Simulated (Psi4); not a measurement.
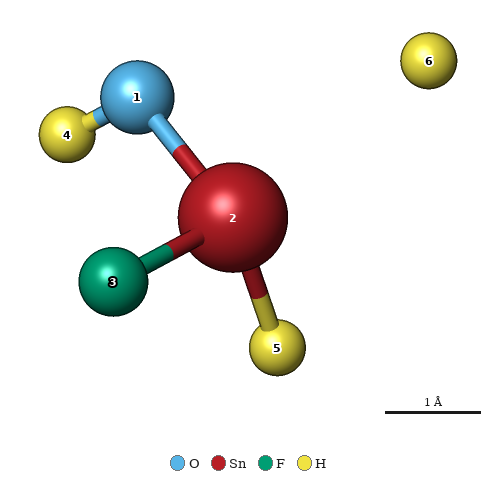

*The structure (ball-and-stick view, seen at a tilt; atoms are numbered from 1 in the order of the input). Sticks mark near contacts.*

## Single-point calculation, with input and output: SnH₃OF (part 1 of 2)

The run: single-point calculation of SnH₃OF. Method and program: wB97X-D/def2-SVP, UKS, core potentials def2 (Psi4 1.11).

What the program printed
```
=> Loading Basis Set <=

    Name: DEF2-SVP
    Role: ORBITAL
    Keyword: BASIS

    !!!  WARNING: ECP capability is in beta. Please check occupations closely.  !!!

         ---------------------------------------------------------
                                   SCF
                              UHF Reference
                        1 Threads,   1525 MiB Core
         ---------------------------------------------------------

  ==> Geometry <==

    Molecular point group: c1
    Full point group: C1

    Geometry (in Bohr), charge = 0, multiplicity = 1:

       Center              X                  Y                   Z               Mass
    ------------   -----------------  -----------------  -----------------  -----------------
         O           -3.150375934213    -0.653998577686    -1.210541962257    15.994914619570
         SN           0.093716905787     0.458861142314     0.128706937743   119.902201630000
         F            2.185265775787    -2.509898607686     0.163477897743    18.998403162730
         H           -3.063826474213    -1.320504977686    -2.895610752257     1.007825032230
         H            1.593781505787     2.464238502314    -1.885363162257     1.007825032230
         H           -0.875034184213     1.958249212314     5.599023767743     1.007825032230

  Running in c1 symmetry.

  Rotational constants: A =      0.31391  B =      0.17791  C =      0.13012 [cm^-1]
  Rotational constants: A =   9410.85176  B =   5333.58885  C =   3901.02510 [MHz]
  Nuclear repulsion =  141.578661600997748

  Charge       = 0
  Multiplicity = 1
  Electrons    = 42
  Nalpha       = 21
  Nbeta        = 21

  ==> Algorithm <==

  SCF Algorithm Type is DF.
  DIIS enabled.
  MOM disabled.
  Fractional occupation disabled.
  Guess Type is SAD.
  Energy threshold   = 1.00e-06
  Density threshold  = 1.00e-06
  Integral threshold = 1.00e-12

  ==> Primary Basis <==

  Basis Set: DEF2-SVP
    Blend: DEF2-SVP
    Number of shells: 31
    Number of basis functions: 69
    Number of Cartesian functions: 73
    Spherical Harmonics?: true
    Max angular momentum: 2

  Core potential: DEF2-SVP
    Number of shells: 4
    Number of ECP primitives: 18
    Number of ECP core electrons: 28
    Max angular momentum: 3

   => Loading Basis Set <=

    Name: (DEF2-SVP AUX)
    Role: JKFIT
    Keyword: DF_BASIS_SCF

  ==> Integral Setup <==

  DFHelper Memory: AOs need 0.017 GiB; user supplied 1.118 GiB.
  SCF_SUBTYPE=INCORE selected. In-core MEM_DF algorithm will be used.
  Using in-core AOs.

  ==> MemDFJK: Density-Fitted J/K Matrices <==

    J tasked:                   Yes
    K tasked:                   Yes
    wK tasked:                   No
    Memory [MiB]:              1144
    Algorithm:                 Core
    Schwarz Cutoff:           1E-12
    Mask sparsity (%):       1.4283
    Fitting Condition:        1E-10

   => Auxiliary Basis Set <=

  Basis Set: (DEF2-SVP AUX)
    Blend: DEF2-UNIVERSAL-JKFIT
    Number of shells: 114
    Number of basis functions: 426
    Number of Cartesian functions: 555
    Spherical Harmonics?: true
    Max angular momentum: 5

  Minimum eigenvalue in the overlap matrix is 3.4148195178E-02.
  Reciprocal condition number of the overlap matrix is 8.7384888245E-03.
    Using symmetric orthogonalization.

  ==> Pre-Iterations <==

  SCF Guess: Superposition of Atomic Densities via on-the-fly atomic UHF (no occupation information).

   -------------------------
    Irrep   Nso     Nmo
   -------------------------
     A         69      69
   -------------------------
    Total      69      69
   -------------------------

  ==> Iterations <==

                           Total Energy        Delta E     RMS |[F,P]|

   @DF-UHF iter SAD:  -386.60112587960526   -3.86601e+02   0.00000e+00
  Mixing beta HOMO/LUMO orbitals (21,22)
   @DF-UHF iter   1:  -388.97570470219767   -2.37458e+00   8.64285e-03 DIIS/ADIIS
   @DF-UHF iter   2:  -389.04181198469132   -6.61073e-02   7.04872e-03 DIIS/ADIIS
   @DF-UHF iter   3:  -389.13305071016941   -9.12387e-02   4.78914e-03 DIIS/ADIIS
   @DF-UHF iter   4:  -389.17336404465755   -4.03133e-02   5.34968e-04 DIIS/ADIIS
   @DF-UHF iter   5:  -389.17550705104384   -2.14301e-03   1.36430e-04 DIIS/ADIIS
   @DF-UHF iter   6:  -389.17561542665845   -1.08376e-04   6.55504e-05 DIIS
   @DF-UHF iter   7:  -389.17564173360256   -2.63069e-05   2.83196e-05 DIIS
   @DF-UHF iter   8:  -389.17564851123615   -6.77763e-06   1.13317e-05 DIIS
   @DF-UHF iter   9:  -389.17564988063884   -1.36940e-06   3.97117e-06 DIIS
   @DF-UHF iter  10:  -389.17565004421658   -1.63578e-07   1.66284e-06 DIIS
   @DF-UHF iter  11:  -389.17565007824277   -3.40262e-08   6.37850e-07 DIIS
  Energy and wave function converged.

    Wavefunction stable under totally symmetric rotations.
    Lowest totally symmetric eigenvalue: 0.159396
    Lowest UHF->UHF stability eigenvalues:
       A 0.159396

    Stability analysis over.

  ==> Post-Iterations <==

   @Spin Contamination Metric:   8.776441745E-01
   @S^2 Expected:                0.000000000E+00
   @S^2 Observed:                8.776441745E-01
   @S   Expected:                0.000000000E+00
   @S   Observed:                0.000000000E+00

    Orbital Energies [Eh]
    ---------------------

    Alpha Occupied:

       1A    -26.222939     2A    -20.547556     3A     -5.908390
       4A     -4.101164     5A     -4.099711     6A     -4.096612
       7A     -1.493150     8A     -1.388262     9A     -1.364784
      10A     -1.363870    11A     -1.363440    12A     -1.350788
      13A     -1.261980    14A     -0.689988    15A     -0.633562
      16A     -0.595897    17A     -0.587188    18A     -0.548394
      19A     -0.508957    20A     -0.500258    21A     -0.470635

    Alpha Virtual:

      22A      0.005062    23A      0.118636    24A      0.127027
      25A      0.197257    26A      0.237634    27A      0.298547
      28A      0.385101    29A      0.427871    30A      0.436598
      31A      0.528387    32A      0.539337    33A      0.574351
      34A      0.608484    35A      0.648704    36A      0.793333
      37A      0.895226    38A      0.951400    39A      1.288207
      40A      1.295729    41A      1.360530    42A      1.506234
      43A      1.555218    44A      1.570523    45A      1.594557
      46A      1.601949    47A      1.636664    48A      1.664847
      49A      1.718660    50A      1.787249    51A      1.816544
      52A      1.903727    53A      2.034273    54A      2.124462
      55A      2.569055    56A      3.033909    57A      3.130755
      58A      3.349882    59A      3.350704    60A      3.515804
      61A      3.520604    62A      3.533632    63A      3.547998
      64A      3.634512    65A      4.116397    66A     15.108941
      67A     15.518472    68A     15.860321    69A     52.435961

    Beta Occupied:

       1A    -26.225880     2A    -20.549636     3A     -5.914270
       4A     -4.106493     5A     -4.102384     6A     -4.100292
       7A     -1.500504     8A     -1.392508     9A     -1.371608
      10A     -1.368095    11A     -1.366896    12A     -1.356301
      13A     -1.267349    14A     -0.719551    15A     -0.645984
      16A     -0.606343    17A     -0.598630    18A     -0.564657
      19A     -0.506393    20A     -0.490717    21A     -0.367799

    Beta Virtual:

      22A      0.058298    23A      0.097724    24A      0.111847
      25A      0.174042    26A      0.234741    27A      0.294644
      28A      0.345464    29A      0.410126    30A      0.421676
      31A      0.500251    32A      0.523952    33A      0.549278
      34A      0.594319    35A      0.779715    36A      0.788402
      37A      0.887380    38A      0.925726    39A      1.286345
      40A      1.294496    41A      1.357240    42A      1.501072
      43A      1.553936    44A      1.577580    45A      1.631998
      46A      1.708737    47A      1.715262    48A      1.721867
      49A      1.760613    50A      1.776654    51A      1.799314
      52A      1.899477    53A      2.027321    54A      2.107591
      55A      2.566887    56A      3.031811    57A      3.128511
      58A      3.346332    59A      3.348775    60A      3.513232
      61A      3.517348    62A      3.527870    63A      3.545106
      64A      3.629491    65A      4.113843    66A     15.095347
      67A     15.515366    68A     15.856702    69A     52.433601

    Final Occupation by Irrep:
              A
    DOCC [    21 ]
    SOCC [     0 ]
    NA   [    21 ]
    NB   [    21 ]

  @DF-UHF Final Energy:  -389.17565007824277

   => Energetics <=

    Nuclear Repulsion Energy =            141.5786616009977479
    One-Electron Energy =                -903.2888319469838052
    Two-Electron Energy =                 372.5345202677432894
    Total Energy =                       -389.1756500782427679

  UHF NO Occupations:
  HONO-2 :   19  A 1.9997080
  HONO-1 :   20  A 1.9971703
  HONO-0 :   21  A 1.3594539
  LUNO+0 :   22  A 0.6405461
  LUNO+1 :   23  A 0.0028297
  LUNO+2 :   24  A 0.0002920
  LUNO+3 :   25  A 0.0001366

Computation Completed

Properties will be evaluated at   0.000000,   0.000000,   0.000000 [a0]

Properties computed using the SCF density matrix

 Multipole Moments:

 ------------------------------------------------------------------------------------
     Multipole            Electronic (a.u.)      Nuclear  (a.u.)        Total (a.u.)
 ------------------------------------------------------------------------------------

 L = 1.  Multiply by 2.5417464519 to convert [e a0] to [Debye]
 Dipole X            :          5.8207543           -5.8189227            0.0018316
 Dipole Y            :         15.6067308          -14.6241482            0.9825826
 Dipole Z            :          4.2834051           -4.5634321           -0.2800270
 Magnitude           :                                                    1.0217079

 ------------------------------------------------------------------------------------

	total time  =          3 seconds =       0.05 minutes

   => Loading Basis Set <=

    Name: DEF2-SVP
    Role: ORBITAL
    Keyword: BASIS

    !!!  WARNING: ECP capability is in beta. Please check occupations closely.  !!!

   => WB97X-D: Empirical Dispersion <=

    Chai and Head-Gordon Dispersion Correction

        s6 =       1.000000

         ---------------------------------------------------------
                                   SCF
                              UKS Reference
                        1 Threads,   1525 MiB Core
         ---------------------------------------------------------

  ==> Geometry <==

    Molecular point group: c1
    Full point group: C1

    Geometry (in Bohr), charge = 0, multiplicity = 1:

       Center              X                  Y                   Z               Mass
    ------------   -----------------  -----------------  -----------------  -----------------
         O           -3.150375934213    -0.653998577686    -1.210541962257    15.994914619570
         SN           0.093716905787     0.458861142314     0.128706937743   119.902201630000
         F            2.185265775787    -2.509898607686     0.163477897743    18.998403162730
         H           -3.063826474213    -1.320504977686    -2.895610752257     1.007825032230
         H            1.593781505787     2.464238502314    -1.885363162257     1.007825032230
         H           -0.875034184213     1.958249212314     5.599023767743     1.007825032230

  Running in c1 symmetry.

  Rotational constants: A =      0.31391  B =      0.17791  C =      0.13012 [cm^-1]
  Rotational constants: A =   9410.85176  B =   5333.58885  C =   3901.02510 [MHz]
  Nuclear repulsion =  141.578661600997748

  Charge       = 0
  Multiplicity = 1
  Electrons    = 42
  Nalpha       = 21
  Nbeta        = 21

  ==> Algorithm <==

  SCF Algorithm Type is DF.
  DIIS enabled.
  MOM disabled.
  Fractional occupation disabled.
  Guess Type is READ.
  Energy threshold   = 1.00e-06
  Density threshold  = 1.00e-06
  Integral threshold = 1.00e-12

  ==> Primary Basis <==

  Basis Set: DEF2-SVP
    Blend: DEF2-SVP
    Number of shells: 31
    Number of basis functions: 69
    Number of Cartesian functions: 73
    Spherical Harmonics?: true
    Max angular momentum: 2
```

Cost: the Psi4 run behind this (6 atoms in its input) took 9.9 s of wall time on one thread of AMD EPYC 7R43 (Zen 3). The host was shared with other jobs, which can slow a run.
